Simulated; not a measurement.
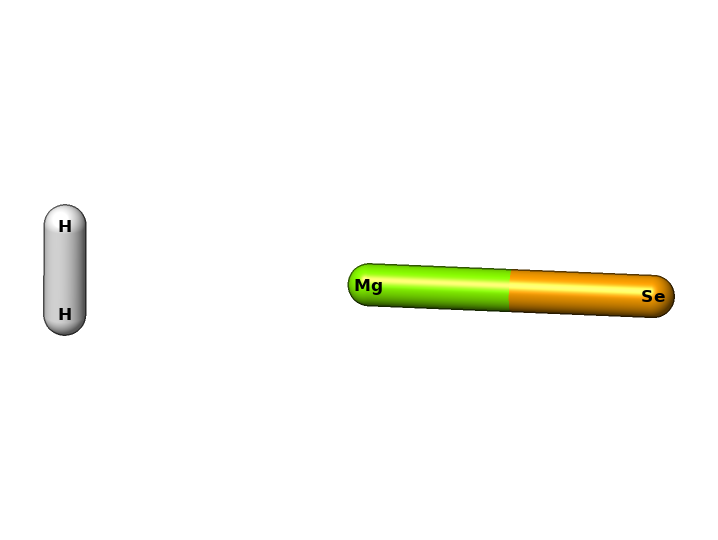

Source: calculation with the program.

The picture shows a molecular structure as a stick model. Every bond is drawn as one stick, whatever its order.

Count the atoms of each element.

H2MgSe, 4 atoms: 2 hydrogen, 1 magnesium and 1 selenium. Judged by distances it falls into 2 fragments: MgSe, H2.

How many bonds of each kind are drawn?

1 Mg–Se, 1 H–H. Sticks follow a distance rule.

Run time: the PBE0-D4/def2-TZVP run behind this (4 atoms in its input) took 12 s of wall time on 2 threads of Intel Xeon Platinum 8259CL. The host was shared with other jobs. The program was a development build.
